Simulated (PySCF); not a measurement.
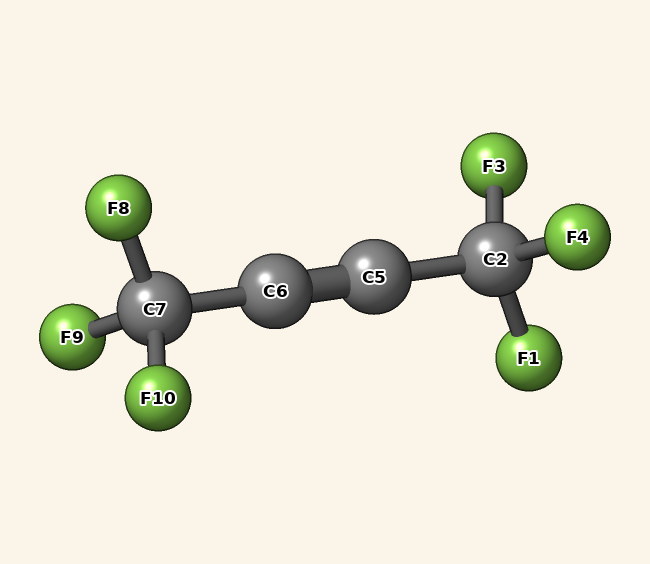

The thickness of each stick grows with its Mayer bond order. Computed geometry: PBE0-D3(BJ)/def2-SVP optimisation. No frequency run is at hand to confirm it as a minimum. Level of theory: PBE0/pcSseg-1 (PySCF 2.14.0).

**Which bond has the highest Mayer bond order?**

C5–C6, 2.15, at a length of 1.205 Å.

**Which bond has the lowest Mayer bond order?**

F1–C2 and C2–F3 and C2–F4 and C7–F8 and C7–F9 and C7–F10, 0.99, at 1.329 Å.

List the Mayer bond orders of C5–C6, C2–C5, F1–C2 (one bond of each equivalent set).

```tsv
bond	Mayer order	length (Å)
C5–C6	2.15	1.205
C2–C5	1.11	1.474
F1–C2	0.99	1.329
```

The PBE0/pcSseg-1 NMR shielding run behind this (10 atoms in its input) took 20 s on one thread (processor not recorded).
